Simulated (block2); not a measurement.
**BH2O (SMILES [BH]O): a chain of runs**

Aim: the energy (doublet BH2O, DMRG-CASCI(10 orbitals)/aug-cc-pVDZ), then a single-point energy (quartet BH2O, DMRG-CASCI(10 orbitals)/aug-cc-pVDZ), then the energy (singlet BH2O+, DMRG-CASCI(10 orbitals)/aug-cc-pVDZ) of BH2O. The job is set up through a Python script.

The results are computed with block2 0.5.4.

1 further run of the same task is left out (it didn't finish).

### 1 The molecule

The species is BH2O (4 atoms), meant as a doublet with charge 0. As SMILES, `[BH]O`. The shape is that of a PBE0-D4/def2-TZVP optimisation.

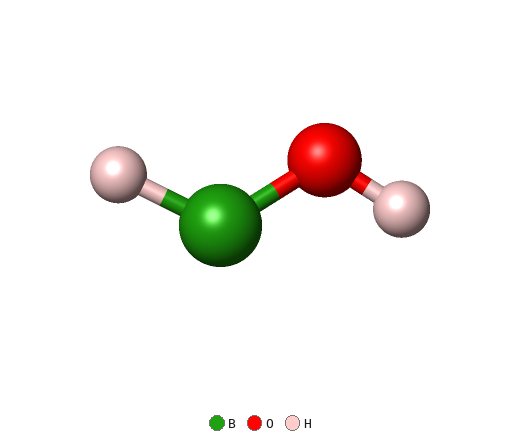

The structure, seen from a chosen angle (boron green, oxygen red, hydrogen pink).

### 2 A single-point energy at DMRG-CASCI(10 orbitals)/aug-cc-pVDZ (start occupation bias 0.2) (run 1)

Contents of run_dmrg.py:

```python
import numpy as np
from pyscf import gto, mcscf, mp, scf
from pyblock2._pyscf.ao2mo import integrals as itg
from pyblock2.driver.core import DMRGDriver, SymmetryTypes

geom = """
B     -0.006100    -0.485500     0.388300
O      0.119700     0.544500    -0.448600
H     -1.064200    -1.032400     0.540300
H      1.006100     0.913200    -0.500300
"""
mol = gto.M(
    atom=geom,
    basis="aug-cc-pvdz",
    spin=1,
    verbose=3,
)
print("basis functions                = %d" % (mol.nao))
mf = scf.ROHF(mol)
mf.conv_tol = 1e-10
mf.max_cycle = 200
mf.kernel()
if not mf.converged:
    mf = mf.newton().run(mf.mo_coeff, mf.mo_occ)
print(f"reference energy               = {mf.e_tot:.10f}")
# rotate to MP2 natural orbitals
occ_no, mo = mcscf.addons.make_natural_orbitals(mp.MP2(mf.to_uhf(), frozen=2).run())
mf.mo_coeff = mo
ncas, n_elec, spin, ecore, h1e, g2e, orb_sym = itg.get_rhf_integrals(mf, ncore=2, ncas=10, pg_symm=False, g2e_symm=1)
drv = DMRGDriver(scratch="./tmp", symm_type=SymmetryTypes.SU2, stack_mem=1500 << 20, n_threads=1)
# order the orbitals along the chain
idx = drv.orbital_reordering(h1e, g2e, method="fiedler")
print("orbital order:", idx.tolist())
h1e = h1e[np.ix_(idx, idx)]
g2e = g2e[np.ix_(idx, idx, idx, idx)]
orb_sym = np.array(orb_sym)[idx]
drv.initialize_system(n_sites=ncas, n_elec=n_elec, spin=spin, orb_sym=orb_sym)
mpo = drv.get_qc_mpo(h1e=h1e, g2e=g2e, ecore=ecore, iprint=1)
occs = np.array([1.8] * 5 + [1.0] * 1 + [0.2] * 4)[idx]
mps = drv.get_random_mps(tag="GS", bond_dim=25, nroots=1, occs=occs)
bond_dims = [25] * 4 + [50] * 4 + [75] * 3 + [100] * 3
noises = [0.001] * 4 + [0.0001] * 4 + [0.0001] * 3 + [1e-05] * 3 + [0]
thrds = [1e-08] * 14
e = drv.dmrg(mpo, mps, n_sweeps=20, tol=1e-06, bond_dims=bond_dims, noises=noises, thrds=thrds, iprint=2)
ms, dws, es = drv.get_dmrg_results()
print("discarded weight               = %.3e" % (dws[-1]))
print("total energy                   = %.10f" % (e))
dm1 = drv.get_1pdm(mps)
print("natural occupations            =", np.round(np.linalg.eigvalsh(dm1)[::-1], 5).tolist())
c_act = mf.mo_coeff[:, 2:12][:, idx]
dm_ao = c_act @ dm1 @ c_act.T + 2 * mf.mo_coeff[:, :2] @ mf.mo_coeff[:, :2].T
print("dipole / D                     =", np.round(scf.hf.dip_moment(mol, dm_ao, verbose=0), 4).tolist())
print("largest bipartite entropy      = %.4f" % (max(drv.get_bipartite_entanglement(mps))))
# exact diagonalisation in the same space
ci = mcscf.CASCI(mf, 10, (6, 5))
ci.fix_spin_(ss=0.75)
ci.fcisolver.conv_tol = 1e-10
ci.fcisolver.max_cycle = 200
ci.kernel()
print(f"E(FCI)                         = {ci.e_tot:.10f}")
```

The run is started by

```console
python run_dmrg.py
```

Output:

```text
basis functions                = 64
converged SCF energy = -100.701378510032
reference energy               = -100.7013785100
E(UMP2) = -100.968478867977  E_corr = -0.267100357945492
E(SCS-UMP2) = -100.964138538268  E_corr = -0.262760028236308
orbital order: [5, 1, 8, 2, 0, 9, 3, 6, 7, 4]
integral symmetrize error =  0.0
integral cutoff error =  0.0
mpo terms =       6129

[... 106 lines left out ...]
 --> Site =    6-   7 .. Mmps =   50 Ndav =   3 E =   -100.8223100914 Error = 5.65e-08 FLOPS = 1.84e+09 Tdav = 0.00 T = 0.03
[... 90 lines left out ...]
 <-- Site =    1-   2 .. Mmps =   75 Ndav =   1 E =   -100.8223904475 Error = 6.83e-10 FLOPS = 1.25e+09 Tdav = 0.00 T = 0.02
[... 85 lines left out ...]
 --> Site =    3-   4 .. Mmps =  100 Ndav =   3 E =   -100.8224056055 Error = 2.28e-07 FLOPS = 3.51e+09 Tdav = 0.03 T = 0.10
 --> Site =    4-   5 .. Mmps =  100 Ndav =   3 E =   -100.8224081633 Error = 6.63e-07 FLOPS = 3.83e+09 Tdav = 0.10 T = 0.27
 --> Site =    5-   6 .. Mmps =  100 Ndav =   2 E =   -100.8224051357 Error = 3.84e-14 FLOPS = 3.19e+09 Tdav = 0.02 T = 0.16
 --> Site =    6-   7 .. Mmps =   91 Ndav =   1 E =   -100.8224051357 Error = 3.15e-20 FLOPS = 2.07e+09 Tdav = 0.00 T = 0.05
 --> Site =    7-   8 .. Mmps =   59 Ndav =   1 E =   -100.8224051357 Error = 5.22e-20 FLOPS = 1.38e+09 Tdav = 0.00 T = 0.03
 --> Site =    8-   9 .. Mmps =   27 Ndav =   1 E =   -100.8224051357 Error = 1.60e-20 FLOPS = 4.44e+08 Tdav = 0.00 T = 0.01
[... 8 lines left out ...]
discarded weight               = 6.630e-07
total energy                   = -100.8224081633
natural occupations            = [1.9989, 1.98948, 1.97829, 1.97465, 1.97147, 1.00161, 0.02849, 0.02431, 0.02008, 0.01274]
dipole / D                     = [1.1398, 0.7006, -0.2587]
largest bipartite entropy      = 0.2096
CASCI E = -100.822409756936  E(CI) = -33.9332025375052  S^2 = 0.7500000
E(FCI)                         = -100.8224097569
```

It took 9 s on 1 thread of Arm Neoverse V1, shared host; peak memory 0.28 GiB.

### 3 The quartet: the energy at DMRG-CASCI(10 orbitals)/aug-cc-pVDZ (start occupation bias 0.2) (run 3)

Contents of run_dmrg.py:

```python
import numpy as np
from pyscf import gto, mcscf, mp, scf
from pyblock2._pyscf.ao2mo import integrals as itg
from pyblock2.driver.core import DMRGDriver, SymmetryTypes

geom = """
B     -0.006100    -0.485500     0.388300
O      0.119700     0.544500    -0.448600
H     -1.064200    -1.032400     0.540300
H      1.006100     0.913200    -0.500300
"""
mol = gto.M(
    atom=geom,
    basis="aug-cc-pvdz",
    spin=3,
    verbose=4,
    max_memory=2000,
)
print("nao: %d" % (mol.nao))
mf = scf.ROHF(mol)
mf.conv_tol = 1e-10
mf.max_cycle = 200
mf.kernel()
if not mf.converged:
    mf = mf.newton().run(mf.mo_coeff, mf.mo_occ)
print(f"reference energy: {mf.e_tot:.10f}")
occ_no, mo = mcscf.addons.make_natural_orbitals(mp.MP2(mf.to_uhf(), frozen=2).run())
mf.mo_coeff = mo
ncas, n_elec, spin, ecore, h1e, g2e, orb_sym = itg.get_rhf_integrals(mf, ncore=2, ncas=10, pg_symm=False, g2e_symm=8)
driver = DMRGDriver(scratch="./tmp", symm_type=SymmetryTypes.SU2, stack_mem=1500 << 20, n_threads=1)
driver.initialize_system(n_sites=ncas, n_elec=n_elec, spin=spin, orb_sym=orb_sym)
mpo = driver.get_qc_mpo(h1e=h1e, g2e=g2e, ecore=ecore, iprint=0)
occs = np.array([1.8] * 4 + [1.0] * 3 + [0.2] * 3)
ket = driver.get_random_mps(tag="GS", bond_dim=50, nroots=1, occs=occs)
bond_dims = [50] * 4 + [100] * 4
noises = [0.0001] * 4 + [1e-05] * 4 + [0]
thrds = [1e-07] * 8
e = driver.dmrg(mpo, ket, n_sweeps=14, tol=1e-07, bond_dims=bond_dims, noises=noises, thrds=thrds, iprint=1)
ms, dws, es = driver.get_dmrg_results()
print("DW: %.3e" % (dws[-1]))
print(f"E(final): {e:.10f}")
dm1 = driver.get_1pdm(ket)
print("NOONs:", np.round(np.linalg.eigvalsh(dm1)[::-1], 5).tolist())
c_act = mf.mo_coeff[:, 2:12]
dm_ao = c_act @ dm1 @ c_act.T + 2 * mf.mo_coeff[:, :2] @ mf.mo_coeff[:, :2].T
print("dipole / D:", np.round(scf.hf.dip_moment(mol, dm_ao, verbose=0), 4).tolist())
print(f"max block entropy: {max(driver.get_bipartite_entanglement(ket)):.4f}")
csf, coef = driver.get_csf_coefficients(ket, cutoff=0.05, iprint=1)
print("c0^2: %.4f" % (np.max(np.abs(coef)) ** 2))
ci = mcscf.CASCI(mf, 10, (7, 4))
ci.fix_spin_(ss=3.75)
ci.fcisolver.conv_tol = 1e-10
ci.fcisolver.max_cycle = 200
ci.kernel()
print("exact diagonalisation: %.10f" % (ci.e_tot))
```

The run is started by

```console
python run_dmrg.py
```

Output:

```text
[INPUT] verbose = 4
[... 74 lines left out ...]
converged SCF energy = -100.44386047868
reference energy: -100.4438604787
[... 41 lines left out ...]
E(final): -100.5304397282
[... 1 line left out ...]
dipole / D: [-0.5007, -0.1904, 0.0134]
[... 3 lines left out ...]
Sum of weights of included CSF =    0.975857964574199
[... 6 lines left out ...]
******** <class 'pyscf.mcscf.casci.CASCI'> ********
CAS (7e+4e, 10o), ncore = 2, nvir = 52
natorb = False
canonicalization = True
sorting_mo_energy = False
max_memory 2000 MB (current use 282 MB)
******** <class 'pyscf.fci.addons.SpinPenaltyFCISolver'> ********
max. cycles = 200
conv_tol = 1e-10
davidson only = True
linear dependence = 1e-12
level shift = 0.001
max iter space = 12
max_memory 2000 MB
nroots = 1
pspace_size = 400
spin = None
Density matrix diagonal elements [1.99801778 1.98160384 1.98054017 1.97924266 1.00109347 1.00111435
 1.00232219 0.02112921 0.01790757 0.01702875]
CASCI converged
CASCI E = -100.530480468772  E(CI) = -33.6419081118747  S^2 = 3.7500000
exact diagonalisation: -100.5304804688
```

Wall time 8.4 s (1 thread of Arm Neoverse V1, shared host); peak memory 0.29 GiB.

### 4 The singlet cation: the energy at DMRG-CASCI(10 orbitals)/aug-cc-pVDZ (start occupation bias 0.3) (run 4)

Contents of mol.xyz:

```xyz
4
BH2O
B     -0.006100    -0.485500     0.388300
O      0.119700     0.544500    -0.448600
H     -1.064200    -1.032400     0.540300
H      1.006100     0.913200    -0.500300
```

Contents of job.py:

```python
import numpy as np
from pyscf import gto, mcscf, mp, scf
from pyblock2._pyscf.ao2mo import integrals as itg
from pyblock2.driver.core import DMRGDriver, SymmetryTypes

geom = "mol.xyz"
mol = gto.M(
    atom=geom,
    basis="aug-cc-pvdz",
    charge=1,
    verbose=3,
)
print("basis functions                = %d" % (mol.nao))
mf = scf.RHF(mol)
mf.conv_tol = 1e-10
mf.max_cycle = 200
mf.kernel()
if not mf.converged:
    mf = mf.newton().run(mf.mo_coeff, mf.mo_occ)
print(f"SCF energy                     = {mf.e_tot:.10f}")
# rotate to MP2 natural orbitals
occ_no, mo = mcscf.addons.make_natural_orbitals(mp.MP2(mf, frozen=2).run())
mf.mo_coeff = mo
ncas, n_elec, spin, ecore, h1e, g2e, orb_sym = itg.get_rhf_integrals(mf, ncore=2, ncas=10, pg_symm=False, g2e_symm=1)
dmrg = DMRGDriver(scratch="./tmp", symm_type=SymmetryTypes.SU2, stack_mem=1500 << 20, n_threads=1)
# order the orbitals along the chain
idx = dmrg.orbital_reordering(h1e, g2e, method="gaopt")
print("orbital order:", idx.tolist())
h1e = h1e[np.ix_(idx, idx)]
g2e = g2e[np.ix_(idx, idx, idx, idx)]
orb_sym = np.array(orb_sym)[idx]
dmrg.initialize_system(n_sites=ncas, n_elec=n_elec, spin=spin, orb_sym=orb_sym)
mpo = dmrg.get_qc_mpo(h1e=h1e, g2e=g2e, ecore=ecore, iprint=0)
occs = np.array([1.7] * 5 + [0.3] * 5)[idx]
psi = dmrg.get_random_mps(tag="GS", bond_dim=50, nroots=1, occs=occs)
bond_dims = [50] * 3 + [75] * 3 + [100] * 3
noises = [0.0001] * 3 + [0.0001] * 3 + [1e-05] * 3 + [0]
thrds = [1e-08] * 9
e = dmrg.dmrg(mpo, psi, n_sweeps=15, tol=1e-06, bond_dims=bond_dims, noises=noises, thrds=thrds, iprint=1)
ms, dws, es = dmrg.get_dmrg_results()
print("discarded weight               = %.3e" % (dws[-1]))
print("E(final)                       = %.10f" % (e))
dm1 = dmrg.get_1pdm(psi)
print("occupation numbers             =", np.round(np.linalg.eigvalsh(dm1)[::-1], 5).tolist())
c_act = mf.mo_coeff[:, 2:12][:, idx]
dm_ao = c_act @ dm1 @ c_act.T + 2 * mf.mo_coeff[:, :2] @ mf.mo_coeff[:, :2].T
print("dipole / D                     =", np.round(scf.hf.dip_moment(mol, dm_ao, verbose=0), 4).tolist())
print("largest bipartite entropy      = %.4f" % (max(dmrg.get_bipartite_entanglement(psi))))
# exact diagonalisation in the same space
ci = mcscf.CASCI(mf, 10, (5, 5))
ci.fix_spin_(ss=0)
ci.fcisolver.conv_tol = 1e-10
ci.fcisolver.max_cycle = 200
ci.kernel()
print("exact diagonalisation          = %.10f" % (ci.e_tot))
```

The run is started by

```console
python job.py
```

Output:

```text
basis functions                = 64
converged SCF energy = -100.400367388403
SCF energy                     = -100.4003673884
E(RMP2) = -100.668668350279  E_corr = -0.268300961876152
E(SCS-RMP2) = -100.665473447145  E_corr = -0.265106058742502
orbital order: [9, 1, 7, 2, 8, 0, 4, 5, 3, 6]

Sweep =    0 | Direction =  forward | Bond dimension =   50 | Noise =  1.00e-04 | Dav threshold =  1.00e-08
Time elapsed =      0.302 | E =    -100.5444763799 | DW = 8.23551e-07

[... 21 lines left out ...]
Sweep =    8 | Direction =  forward | Bond dimension =  100 | Noise =  1.00e-05 | Dav threshold =  1.00e-08
Time elapsed =      4.548 | E =    -100.5499941632 | DE = -4.19e-07 | DW = 9.10642e-07

Sweep =    9 | Direction = backward | Bond dimension =  100 | Noise =  0.00e+00 | Dav threshold =  1.00e-07
Time elapsed =      5.161 | E =    -100.5499941558 | DE = 7.39e-09 | DW = 7.06738e-07

discarded weight               = 7.067e-07
E(final)                       = -100.5499941558
occupation numbers             = [1.98951, 1.97731, 1.9684, 1.96661, 1.96537, 0.04079, 0.03354, 0.0236, 0.02148, 0.01338]
dipole / D                     = [1.9788, -1.3398, 1.6148]
largest bipartite entropy      = 0.2333
CASCI E = -100.549996050097  E(CI) = -33.6614337412728  S^2 = 0.0000000
exact diagonalisation          = -100.5499960501
```

Wall time 9.9 s (1 thread of Arm Neoverse V1, shared host); peak memory 0.28 GiB.

### 5 What came out

| quantity | value |
| --- | --- |
| run 1, DMRG-CASCI(10 orbitals)/aug-cc-pVDZ: total energy | -100.82241 Eh |
| run 1, DMRG-CASCI(10 orbitals)/aug-cc-pVDZ: dipole moment (of the density that the program reports) | 1.36 D |
| quartet: total energy | -100.53044 Eh |
| quartet: dipole moment (of the density that the program reports) | 0.54 D |
| singlet cation: total energy | -100.54999 Eh |
